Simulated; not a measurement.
## How methods differ on SiHF2 (SMILES F[SiH]F)

The species is SiHF2 (4 atoms), meant as a doublet with charge 0. SMILES: `F[SiH]F`. The coordinates come from a GFN2-xTB relaxation.

```xyz
4

F     1.2269    0.6530   -0.4103
Si   -0.0281   -0.3429   -0.3011
F    -1.2342    0.7162   -0.2528
H     0.0353   -1.0263    0.9641
```

Each level gives the energy change with the F1–Si2 bond stretched from 1.606 to 3.212 Å (eV). The values are calculated.

```tsv
level	kind	program	value (eV)	less FCI/STO-3G	CPU time (all runs)
UHF/STO-3G	Hartree–Fock	unnamed code	2.51	-0.23	0.45 s
U-r2SCAN0/STO-3G	hybrid meta-GGA	unnamed code	3.91	+1.17	16 s
U-wB97X/STO-3G	range-separated hybrid	unnamed code	3.91	+1.17	29 s
UB2PLYP/STO-3G	double hybrid	unnamed code	3.48	+0.74	6.5 s
RPA@PBE/STO-3G	RPA	unnamed code	2.47	-0.27	4.7 s
UMP2/STO-3G	perturbation theory	unnamed code	2.74	0.00	0.58 s
UBCCD(T)/STO-3G	coupled cluster or CI	unnamed code	2.73	-0.01	1.2 s
UCCSD(T)/STO-3G	coupled cluster or CI	unnamed code	2.73	-0.01	1.5 s
UCCSD/STO-3G	coupled cluster or CI	unnamed code	2.74	0.00	1.5 s
FCI/STO-3G	exact in the basis	unnamed code	2.74	0.00	3.8 s
```

FCI/STO-3G is exact within its basis and frozen core, so for wave-function methods in that basis the difference is their error; functionals converge differently with the basis, so for them it is only a difference. The first shape isn't each level's own minimum. The values span 2.47 to 3.91 eV. All rows use very small basis sets, so even the best lies far from the true value. CPU times are rough (shared hosts): they show what a rung costs within a factor of a few.

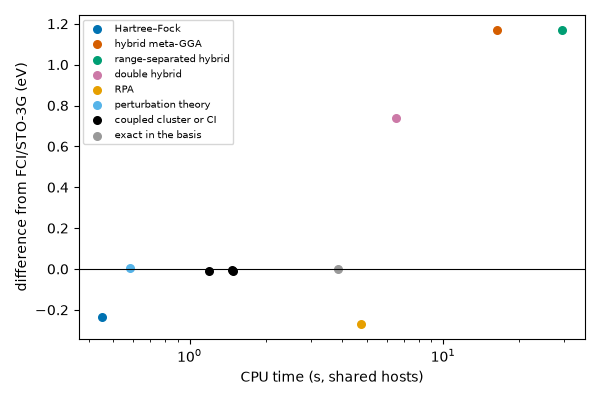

Difference from FCI/STO-3G against processor time, one point a level.

Hardware for the timed run behind this: one thread of Intel Xeon 6975P-C (Granite Rapids). The machine was shared with other jobs. The program was a development build.
